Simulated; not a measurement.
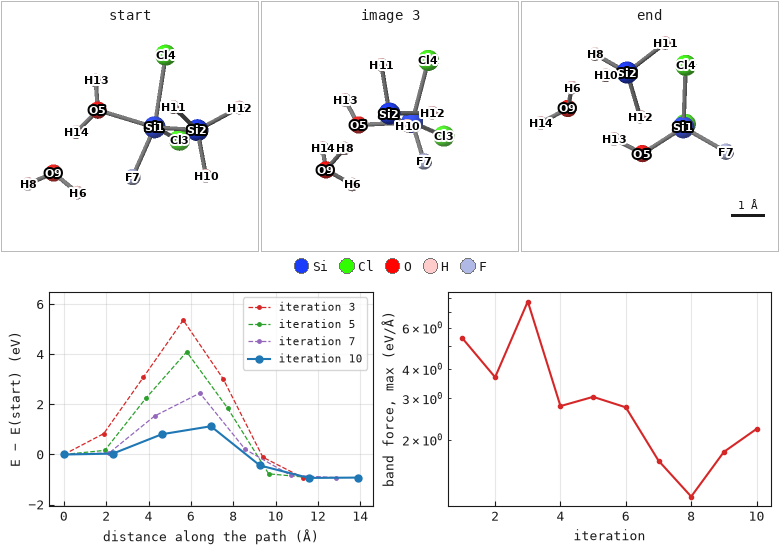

A nudged-elastic-band calculation for Si$_{2}$H$_{7}$O$_{2}$Cl$_{2}$F. Images are numbered from 0 (start) to 6 (end). The plot follows the band through its iterations. A ball-and-stick model, seen at a tilt.

Theory: RKS PBE0-D4/def2-SVP. Run with 5 movable images; climbing image.

### Judge this run.

The result isn't final. The run hit its time limit after 10 iterations, unconverged. The largest component of the band force went from 5.4 to 2.2 eV/Å. The barrier read from it is provisional: over the last two iterations the highest image moved from 1.96 eV to 1.13 eV. The largest force component is 0.66 eV/Å at the start and 0.73 eV/Å at the end; an end with forces this large is no minimum, and the barrier measured from it can be far off. The settings are unsound (stiff springs), so the numbers of this run aren't to be trusted. The first iteration put the highest image at 8.37 eV. Forward barrier 1.13 eV, backward barrier 2.05 eV, with image 3 at the top; the reaction energy is −0.92 eV. Image 5 lies below both ends, at −0.94 eV, which may mean an intermediate minimum or an end that is no minimum.

Cost: the run behind this (14 atoms in its input) was stopped at its time limit after 2.5 min of wall time on 4 threads of AMD EPYC 7R13. Command: `dft run in.yaml --threads 4 --pin off --events-out ev --progress --plain --max-ram 66560MiB --backend cpu`. The host was shared with other jobs. The program was a development build.
